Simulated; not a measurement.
Consider linear Ta chain, S set into the chain.

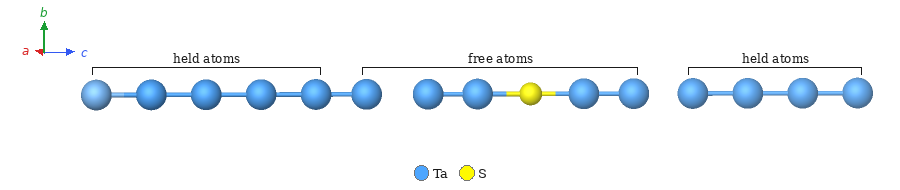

The structure (tantalum blue, sulfur yellow). Some periodic images of atoms are drawn too.

The cell holds 13 atoms: 12 Ta and 1 S. Cell: a = 7.500 Å, b = 7.500 Å, c = 30.771 Å, α = 90.0°, β = 90.0°, γ = 90.0°. Regions: held atoms, 7 atoms (7 Ta); free atoms, 6 atoms (5 Ta and 1 S). Vacuum lies along a and b. The structure's axis is c.

```xyz
13
Lattice="7.5000 0.0000 0.0000 0.0000 7.5000 0.0000 0.0000 0.0000 30.7708" Properties=species:S:1:pos:R:3
Ta    3.7500    3.7500    0.0000
Ta    3.7500    3.7500    2.3923
Ta    3.7500    3.7500    4.7846
Ta    3.7500    3.7500    7.1769
Ta    3.7500    3.7500    9.3808
Ta    3.7500    3.7500   12.0628
Ta    3.7500    3.7500   14.2142
Ta    3.7500    3.7500   18.8450
Ta    3.7500    3.7500   21.0209
Ta    3.7500    3.7500   23.5938
Ta    3.7500    3.7500   25.9862
Ta    3.7500    3.7500   28.3785
S     3.7500    3.7500   16.5291
```

Level of theory: DFT PBEsol, plane waves, PAW; transmission of a junction in a chain. Settings: cutoff 420 eV, 1×1×4 k-mesh, Fermi-Dirac occupations, smearing width 0.05 eV, collinear spin, defect S set into the chain, PAW set soft 2, starting moments on Ta, summing to 5.22 μB. The run is spin-polarised. The program calls the step of the lead's Hamiltonian too large. Spin-orbit coupling is left out.

In doubt: warnings of the run leave room for a lower electronic state, so energies may not be the lowest and differences between runs may mislead.

Q: Give the transmission against energy at this level of theory.

Each channel passes at most one electron wave, so a value between whole numbers means that at least one channel is partly reflected. The transmission at the Fermi level comes to 0.445 (spin up) and 0.503 (spin down).

Table of transmission by energy, zero at the Fermi level:

```csv
energy (eV),spin up,spin down
-2.000,1.87,0.306
-1.790,1.33,0.304
-1.615,1.59,0.833
-1.405,2.20,1.72
-1.335,2.30,1.72
-1.195,1.75,1.83
-0.985,0.856,2.11
-0.810,0.604,1.41
-0.600,0.506,0.820
-0.390,0.472,0.614
-0.215,0.456,0.542
-0.005,0.445,0.504
0.205,0.450,0.497
0.415,0.501,0.529
0.590,0.640,0.624
0.800,0.996,0.627
1.010,1.16,0.718
1.185,1.21,0.895
1.290,1.38,1.20
1.395,0.833,1.91
1.465,0.851,2.19
1.570,1.27,0.964
1.605,1.03,0.868
1.815,0.449,1.09
1.885,0.663,1.11
```

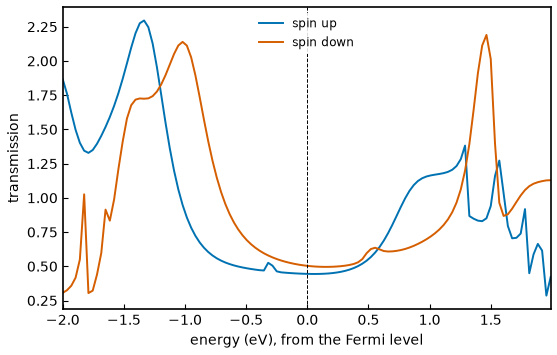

Transmission against energy.

Measured cost: 2.5 min on 4 threads of Arm Neoverse V2, shared host (SCF, transmission and DOS, PBEsol, spin-polarised, Ta12S, 13 atoms, k-mesh 1×1×4, cutoff 420 eV).

[Logs are printed without paths, hosts, clocks, repeated set-up lines and the standing remarks that a program may print on its own settings, such as how far it seeks lower states.]

[Hosts, paths, dates, database ids (printed as entryN), source tags and the programs' standing remarks are cut or masked in the printed files.]
